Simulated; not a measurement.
## Run report: BH2ClOF2, nudged elastic band

BH2ClOF2, computed with RKS r2SCAN-D4/def2-SVP.

It belongs to a series of runs on one base structure; here: band between the two ends. Figures and captions count atoms from 1; the log counts them from 0 in places.

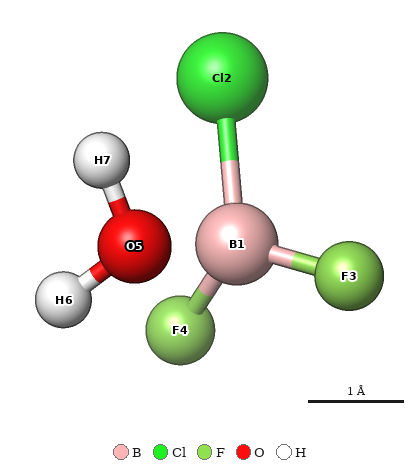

Figure 1. The structure as given in the input (ball-and-stick view, seen at a tilt; atoms are numbered from 1 in the order of the input). Bond lengths as drawn: B–Cl 1.84 Å, B–F 1.34 to 1.35 Å and H–O 0.97 Å.

### The input
```yaml
crystal:
  periodic: [false, false, false]
  atoms:
    - { symbol: B, position_ang: [0.045746, -0.06466, 0.15635] }
    - { symbol: Cl, position_ang: [-0.076007, 0.594067, 1.866007] }
    - { symbol: F, position_ang: [1.181115, 0.218896, -0.491134] }
    - { symbol: F, position_ang: [-1.099979, -0.00932, -0.562356] }
    - { symbol: O, position_ang: [0.148678, -1.762947, 0.452167] }
    - { symbol: H, position_ang: [-0.681698, -2.144092, 0.118968] }
    - { symbol: H, position_ang: [0.131643, -1.861543, 1.420699] }
basis:
  gaussian: { orbitals: def2-SVP }
hamiltonian:
  xc: r2scan
  dispersion: d4
neb:
  order_check: false
  images: 9
  f_tol: 0.05
  max_iterations: 46
  final_atoms:
    - { symbol: B, position_ang: [0.01806977, -0.47763531, -0.49127173] }
    - { symbol: Cl, position_ang: [0.00754109, 0.01471276, 2.80311913] }
    - { symbol: F, position_ang: [1.13230829, 0.22269762, -0.53481992] }
    - { symbol: F, position_ang: [-1.08141389, 0.01405269, -1.04585635] }
    - { symbol: O, position_ang: [0.03117758, -1.69882662, 0.09806429] }
    - { symbol: H, position_ang: [-0.83438455, -2.12904588, 0.07396397] }
    - { symbol: H, position_ang: [0.3761997, -0.97555426, 2.05750161] }
  initial_path:
    images:
      - { positions_ang: [[0.045746, -0.06466, 0.15635], [-0.076007, 0.594067, 1.866007], [1.181115, 0.218896, -0.491134], [-1.099979, -0.00932, -0.562356], [0.148678, -1.762947, 0.452167], [-0.681698, -2.144092, 0.118968], [0.131643, -1.861543, 1.420699]] }
      - { positions_ang: [[0.03752736, -0.05249014, 0.12391205], [-0.06052799, 0.47814373, 1.93362208], [1.17463372, 0.17198477, -0.52572219], [-1.1074738, -0.0080297, -0.58339641], [0.13219522, -1.73453252, 0.47110013], [-0.64187732, -2.15676949, 0.08210388], [0.11502082, -1.72790565, 1.45908147]] }
      - { positions_ang: [[0.02930872, -0.04032029, 0.0914741], [-0.04504899, 0.36222046, 2.00123715], [1.16815243, 0.12507354, -0.56031038], [-1.11496859, -0.0067394, -0.60443682], [0.11571244, -1.70611804, 0.49003325], [-0.60205664, -2.16944697, 0.04523976], [0.09839863, -1.5942683, 1.49746395]] }
      - { positions_ang: [[0.02109008, -0.02815043, 0.05903614], [-0.02956998, 0.24629719, 2.06885223], [1.16167115, 0.0781623, -0.59489858], [-1.12246339, -0.0054491, -0.62547723], [0.09922966, -1.67770356, 0.50896638], [-0.56223596, -2.18212446, 0.00837564], [0.08177645, -1.46063094, 1.53584642]] }
      - { positions_ang: [[0.01287144, -0.01598057, 0.02659819], [-0.01409097, 0.13037392, 2.1364673], [1.15518986, 0.03125107, -0.62948677], [-1.12995819, -0.00415881, -0.64651764], [0.08274687, -1.64928908, 0.5278995], [-0.52241528, -2.19480195, -0.02848848], [0.06515427, -1.32699359, 1.5742289]] }
      - { positions_ang: [[0.0046528, -0.00381071, -0.00583976], [0.00138804, 0.01445065, 2.20408238], [1.14870858, -0.01566016, -0.66407496], [-1.13745298, -0.00286851, -0.66755805], [0.06626409, -1.6208746, 0.54683263], [-0.4825946, -2.20747943, -0.0653526], [0.04853208, -1.19335624, 1.61261137]] }
      - { positions_ang: [[0.00733619, -0.09857563, -0.10292615], [0.00261865, 0.01450308, 2.32388973], [1.14542852, 0.0320114, -0.63822395], [-1.12624517, 0.00051573, -0.74321771], [0.05924679, -1.636465, 0.45707896], [-0.55295259, -2.19179272, -0.03748929], [0.11406561, -1.14979584, 1.70158942]] }
      - { positions_ang: [[0.01001959, -0.19334055, -0.20001255], [0.00384926, 0.0145555, 2.44369708], [1.14214846, 0.07968295, -0.61237295], [-1.11503735, 0.00389997, -0.81887737], [0.05222949, -1.65205541, 0.36732529], [-0.62331058, -2.17610601, -0.00962597], [0.17959913, -1.10623545, 1.79056747]] }
      - { positions_ang: [[0.01270298, -0.28810547, -0.29709894], [0.00507987, 0.01460792, 2.56350443], [1.1388684, 0.12735451, -0.58652194], [-1.10382953, 0.00728421, -0.89453703], [0.04521219, -1.66764581, 0.27757162], [-0.69366857, -2.1604193, 0.01823734], [0.24513265, -1.06267505, 1.87954551]] }
      - { positions_ang: [[0.01538638, -0.38287039, -0.39418534], [0.00631048, 0.01466034, 2.68331178], [1.13558835, 0.17502607, -0.56067093], [-1.09262171, 0.01066845, -0.97019669], [0.03819488, -1.68323622, 0.18781796], [-0.76402656, -2.14473259, 0.04610066], [0.31066618, -1.01911466, 1.96852356]] }
      - { positions_ang: [[0.01806977, -0.47763531, -0.49127173], [0.00754109, 0.01471276, 2.80311913], [1.13230829, 0.22269762, -0.53481992], [-1.08141389, 0.01405269, -1.04585635], [0.03117758, -1.69882662, 0.09806429], [-0.83438455, -2.12904588, 0.07396397], [0.3761997, -0.97555426, 2.05750161]] }
```

Run on 2 threads of Intel Xeon @ 2.50GHz (Skylake/Cascade Lake), 64 GiB of memory available, shared host.

Launch command:
```bash
dft run input.yaml --threads 2 --pin off --max-ram 3072MiB --backend cpu --events-out ev --progress --plain --runs-dir out
```

### What the program printed
```
Engine: dft, x86_64-unknown-linux-gnu
Functional definition: r2SCAN
  parameter k0 = 0.174
  parameter k1 = 0.065
  parameter a1 = 4.9479
  exchange = r2scan_x(k0 = k0, k1 = k1, a1 = a1)
  correlation = r2scan_c
904 factors; their error is unknown
mean field evaluation 1: about -20698.3486 eV, gradient 5.1e1 eV
mean field evaluation 2: about -20693.2462 eV, gradient 7.6e1 eV
mean field evaluation 4: about -20702.4476 eV, gradient 1.3e0 eV
mean field evaluation 8: about -20702.4128 eV, gradient 3.5e-2 eV
mean field -20702.41282791 eV, -760.7996388263 hartree, gradient 2.4e-5 eV, S^2 0.000000; 0 other end points of the search recorded, 0 dependent functions left out
the calculation of the forces begins
reference -20702.41283523 eV, -760.7996390951 hartree; 25, 25 occupied and 59, 59 virtual orbitals, 904 factors
904 factors; their error is unknown
mean field evaluation 16: about -20697.9943 eV, gradient 5.4e1 eV
mean field -20702.53685263 eV, -760.8041966506 hartree, gradient 2.9e-5 eV, S^2 0.000000; 0 other end points of the search recorded, 0 dependent functions left out
[... from here on the field's lines of each further geometry are left out, up to the last ...]
NEB iter   1: max|band force component| = 6.090e0 eV/Å  barrier→ = 2.6866 eV  barrier← = 2.8102 eV  Δτ_max = 0.1974 Å  (292 SCF iters)
NEB iter   2: max|band force component| = 3.327e0 eV/Å  barrier→ = 1.1860 eV  barrier← = 1.3096 eV  Δτ_max = 0.2000 Å  (298 SCF iters)
NEB iter   3: max|band force component| = 7.211e0 eV/Å  barrier→ = 0.9303 eV  barrier← = 1.0539 eV  Δτ_max = 0.1026 Å  (280 SCF iters)
NEB iter   4: max|band force component| = 2.677e0 eV/Å  barrier→ = 0.7341 eV  barrier← = 0.8577 eV  Δτ_max = 0.1954 Å  (281 SCF iters)
NEB iter   5: max|band force component| = 4.105e0 eV/Å  barrier→ = 0.9053 eV  barrier← = 1.0290 eV  Δτ_max = 0.0997 Å  (275 SCF iters)
NEB iter   6: max|band force component| = 2.090e0 eV/Å  barrier→ = 0.8278 eV  barrier← = 0.9515 eV  Δτ_max = 0.1003 Å  (268 SCF iters)
NEB iter   7: max|band force component| = 1.591e0 eV/Å  barrier→ = 0.6916 eV  barrier← = 0.8152 eV  Δτ_max = 0.1004 Å  (272 SCF iters)
NEB iter   8: max|band force component| = 1.034e0 eV/Å  barrier→ = 0.6271 eV  barrier← = 0.7507 eV  Δτ_max = 0.0996 Å  (257 SCF iters)
NEB iter   9: max|band force component| = 1.041e0 eV/Å  barrier→ = 0.6041 eV  barrier← = 0.7277 eV  Δτ_max = 0.1001 Å  (259 SCF iters)
NEB iter  10: max|band force component| = 6.907e-1 eV/Å  barrier→ = 0.6158 eV  barrier← = 0.7395 eV  Δτ_max = 0.1008 Å  (261 SCF iters)
NEB iter  11: max|band force component| = 9.670e-1 eV/Å  barrier→ = 0.6260 eV  barrier← = 0.7496 eV  Δτ_max = 0.0502 Å  (278 SCF iters)
NEB iter  12: max|band force component| = 6.491e-1 eV/Å  barrier→ = 0.6028 eV  barrier← = 0.7264 eV  CI = image 3  Δτ_max = 0.0743 Å  (262 SCF iters)
NEB iter  13: max|band force component| = 1.542e-1 eV/Å  barrier→ = 0.6212 eV  barrier← = 0.7448 eV  CI = image 3  Δτ_max = 0.0230 Å  (254 SCF iters)
NEB iter  14: max|band force component| = 1.833e-1 eV/Å  barrier→ = 0.6203 eV  barrier← = 0.7439 eV  CI = image 3  Δτ_max = 0.0115 Å  (265 SCF iters)
NEB iter  15: max|band force component| = 5.047e-2 eV/Å  barrier→ = 0.6194 eV  barrier← = 0.7430 eV  CI = image 3  Δτ_max = 0.0214 Å  (259 SCF iters)
the calculation of the forces begins
reference -20702.53479272 eV, -760.8041209504 hartree; 25, 25 occupied and 59, 59 virtual orbitals, 904 factors
904 factors; their error is unknown
mean field -20701.79409521 eV, -760.7769008191 hartree, gradient 8.0e-6 eV, S^2 0.000000; 1 other end points of the search recorded, 0 dependent functions left out
the calculation of the forces begins
reference -20701.79410236 eV, -760.7769010818 hartree; 25, 25 occupied and 59, 59 virtual orbitals, 904 factors
NEB iter  16: max|band force component| = 4.784e-2 eV/Å  barrier→ = 0.6186 eV  barrier← = 0.7423 eV  CI = image 3  Δτ_max = 0.0000 Å  (491 SCF iters)
```

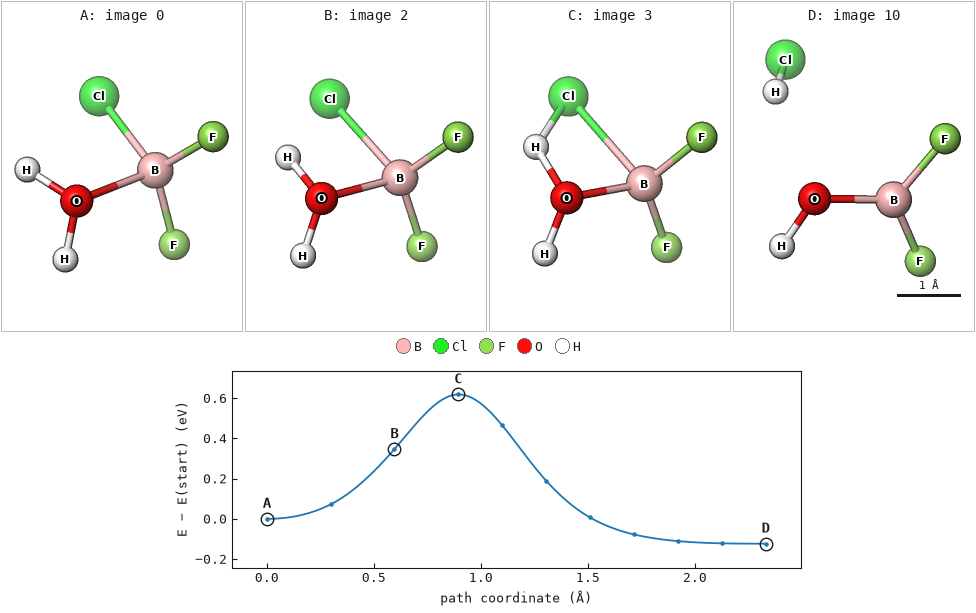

Figure 2. Images of the last band (counted from 0; ball-and-stick, seen at a tilt) above the energy along the path; the line is a cubic interpolation that uses the forces. The highest image is number 3, 0.619 eV above the start and 0.742 eV above the end (the climbing image); the end lies 0.124 eV below the start. The path is 2.33 Å long. The band converged in 16 iterations.

```
Total energy: -20701.82284049 eV, -760.7779571886 hartree
Atom 0 at     0.052240    -0.303393    -0.059085 Å, force    -0.004238     0.021523    -0.018991 eV/Å
Atom 1 at    -0.039361     0.177987     2.102461 Å, force    -0.007627     0.018841     0.018808 eV/Å
Atom 2 at     1.172472     0.233759    -0.508658 Å, force     0.004314    -0.019987     0.008655 eV/Å
Atom 3 at    -1.118045     0.028099    -0.598987 Å, force    -0.000821    -0.012774     0.001013 eV/Å
Atom 4 at     0.157248    -1.725855     0.361681 Å, force    -0.001406     0.023968    -0.008501 eV/Å
Atom 5 at    -0.664182    -2.200790     0.153849 Å, force    -0.001983    -0.001253     0.008507 eV/Å
Atom 6 at     0.089127    -1.239405     1.509441 Å, force     0.011760    -0.030317    -0.009490 eV/Å
Dipole moment:    -0.261975    -0.642592    -0.057795 e Å
this run last wrote the band of iteration 16 to [file]
```

### The last band as extended XYZ (Å, eV, eV/Å)
```
7
Properties=species:S:1:pos:R:3:forces:R:3 image=0 energy=-20702.44148
B     0.0457   -0.0647    0.1563   -0.0105  -0.0038   0.0101
Cl   -0.0760    0.5941    1.8660    0.0032   0.0016   0.0044
F     1.1811    0.2189   -0.4911    0.0048   0.0024  -0.0070
F    -1.1000   -0.0093   -0.5624    0.0013   0.0055  -0.0071
O     0.1487   -1.7629    0.4522   -0.0052  -0.0052  -0.0076
H    -0.6817   -2.1441    0.1190    0.0070  -0.0038   0.0009
H     0.1316   -1.8615    1.4207   -0.0006   0.0034   0.0064
7
Properties=species:S:1:pos:R:3:forces:R:3 image=1 energy=-20702.36980
B     0.0474   -0.1167    0.1191   -0.0128   0.1502   0.1184
Cl   -0.0629    0.4310    1.9179   -0.0162   0.2678  -0.1524
F     1.1797    0.2269   -0.5005   -0.0014   0.0029   0.0138
F    -1.1029    0.0084   -0.5758    0.0055  -0.0174   0.0429
O     0.1589   -1.7580    0.4356    0.0100  -0.0266   0.0213
H    -0.6683   -2.1838    0.1516   -0.0102   0.0182  -0.0260
H     0.0976   -1.6373    1.4129    0.0251  -0.3952  -0.0180
7
Properties=species:S:1:pos:R:3:forces:R:3 image=2 energy=-20702.09529
B     0.0490   -0.2000    0.0477   -0.0172   0.4359   0.4830
Cl   -0.0519    0.2821    2.0048   -0.0308   0.4365  -0.4224
F     1.1777    0.2283   -0.5083    0.0145  -0.0139  -0.0148
F    -1.1099    0.0162   -0.5918    0.0038  -0.0488   0.0418
O     0.1594   -1.7366    0.4203    0.0128  -0.0358   0.2350
H    -0.6614   -2.1952    0.1679    0.0087   0.0250   0.0601
H     0.0867   -1.4244    1.4201    0.0082  -0.7988  -0.3826
7
Properties=species:S:1:pos:R:3:forces:R:3 image=3 energy=-20701.82283
B     0.0522   -0.3034   -0.0591   -0.0042   0.0215  -0.0190
Cl   -0.0394    0.1780    2.1025   -0.0076   0.0188   0.0188
F     1.1725    0.2338   -0.5087    0.0043  -0.0200   0.0087
F    -1.1180    0.0281   -0.5990   -0.0008  -0.0128   0.0010
O     0.1572   -1.7259    0.3617   -0.0014   0.0240  -0.0085
H    -0.6642   -2.2008    0.1538   -0.0020  -0.0013   0.0085
H     0.0891   -1.2394    1.5094    0.0118  -0.0303  -0.0095
7
Properties=species:S:1:pos:R:3:forces:R:3 image=4 energy=-20701.97637
B     0.0531   -0.3689   -0.1446    0.0433  -0.4517  -0.5034
Cl   -0.0280    0.1369    2.1733   -0.0058  -0.2211   0.4415
F     1.1660    0.2373   -0.5028   -0.0154   0.0231   0.0407
F    -1.1242    0.0422   -0.5929   -0.0284   0.0642  -0.0423
O     0.1586   -1.7297    0.2828   -0.0086  -0.0202  -0.5004
H    -0.6762   -2.2008    0.1429   -0.0275  -0.0137  -0.0442
H     0.1003   -1.1465    1.6018    0.0424   0.6195   0.6082
7
Properties=species:S:1:pos:R:3:forces:R:3 image=5 energy=-20702.25177
B     0.0551   -0.4229   -0.2356    0.0211  -0.3264  -0.5367
Cl   -0.0335    0.1222    2.2699   -0.0308  -0.0506   0.5606
F     1.1611    0.2391   -0.4979   -0.0440   0.0019   0.0163
F    -1.1252    0.0505   -0.6040    0.0104   0.0483  -0.0761
O     0.1609   -1.7383    0.1999    0.0195  -0.0660  -0.4667
H    -0.6833   -2.2053    0.1332   -0.0558  -0.0188  -0.0420
H     0.1144   -1.0750    1.6952    0.0796   0.4115   0.5447
7
Properties=species:S:1:pos:R:3:forces:R:3 image=6 energy=-20702.43481
B     0.0585   -0.4563   -0.3145   -0.0261  -0.1066  -0.2340
Cl   -0.0499    0.1192    2.3908   -0.0352   0.0254   0.3630
F     1.1611    0.2348   -0.5028   -0.0118  -0.0145  -0.0344
F    -1.1178    0.0591   -0.6377    0.0161   0.0074  -0.1043
O     0.1569   -1.7514    0.1239    0.0060  -0.0423  -0.2344
H    -0.6959   -2.2065    0.1080   -0.0364  -0.0086  -0.0382
H     0.1366   -1.0285    1.7930    0.0874   0.1392   0.2823
7
Properties=species:S:1:pos:R:3:forces:R:3 image=7 energy=-20702.51913
B     0.0599   -0.4794   -0.3748   -0.0219  -0.0126  -0.0858
Cl   -0.0706    0.1306    2.5076   -0.0217   0.0078   0.1532
F     1.1690    0.2123   -0.5250   -0.0027  -0.0150  -0.0238
F    -1.1032    0.0599   -0.7096    0.0055  -0.0082  -0.0757
O     0.1387   -1.7624    0.0775   -0.0045  -0.0079  -0.0646
H    -0.7223   -2.2017    0.0848   -0.0208  -0.0003  -0.0298
H     0.1780   -0.9890    1.9001    0.0661   0.0361   0.1267
7
Properties=species:S:1:pos:R:3:forces:R:3 image=8 energy=-20702.55231
B     0.0451   -0.4800   -0.4212   -0.0270  -0.0015  -0.0229
Cl   -0.0575    0.0988    2.6184   -0.0079  -0.0064   0.0474
F     1.1625    0.2052   -0.5441    0.0021  -0.0027  -0.0054
F    -1.1032    0.0711   -0.7891    0.0062  -0.0052  -0.0449
O     0.1013   -1.7540    0.0475    0.0024   0.0011  -0.0121
H    -0.7655   -2.1816    0.0523   -0.0122   0.0072  -0.0080
H     0.2667   -0.9891    1.9969    0.0364   0.0075   0.0458
7
Properties=species:S:1:pos:R:3:forces:R:3 image=9 energy=-20702.56342
B     0.0281   -0.4790   -0.4604   -0.0022  -0.0024  -0.0034
Cl   -0.0434    0.0583    2.7083   -0.0010  -0.0051   0.0097
F     1.1485    0.2083   -0.5445   -0.0009   0.0019   0.0006
F    -1.0990    0.0572   -0.9086    0.0004  -0.0022  -0.0154
O     0.0630   -1.7332    0.0550   -0.0037   0.0032  -0.0004
H    -0.8063   -2.1557    0.0509   -0.0031   0.0026   0.0004
H     0.3585   -0.9855    2.0599    0.0105   0.0021   0.0086
7
Properties=species:S:1:pos:R:3:forces:R:3 image=10 energy=-20702.56511
B     0.0181   -0.4776   -0.4913    0.0131  -0.0021  -0.0151
Cl    0.0075    0.0147    2.8031   -0.0018   0.0024   0.0012
F     1.1323    0.2227   -0.5348   -0.0074  -0.0011   0.0029
F    -1.0814    0.0141   -1.0459   -0.0031   0.0062   0.0038
O     0.0312   -1.6988    0.0981   -0.0171  -0.0053   0.0072
H    -0.8344   -2.1290    0.0740    0.0144   0.0027  -0.0001
H     0.3762   -0.9756    2.0575    0.0020  -0.0028   0.0002
```

### Results in brief

- outcome: converged
- highest image above the start: 0.619 eV
- highest image above the end: 0.742 eV
- wall time: 5.5 min (CPU time 11 min)
- peak memory: 0.16 GiB

### Notes

Whether the highest image is a saddle point, and of what order, was not checked.
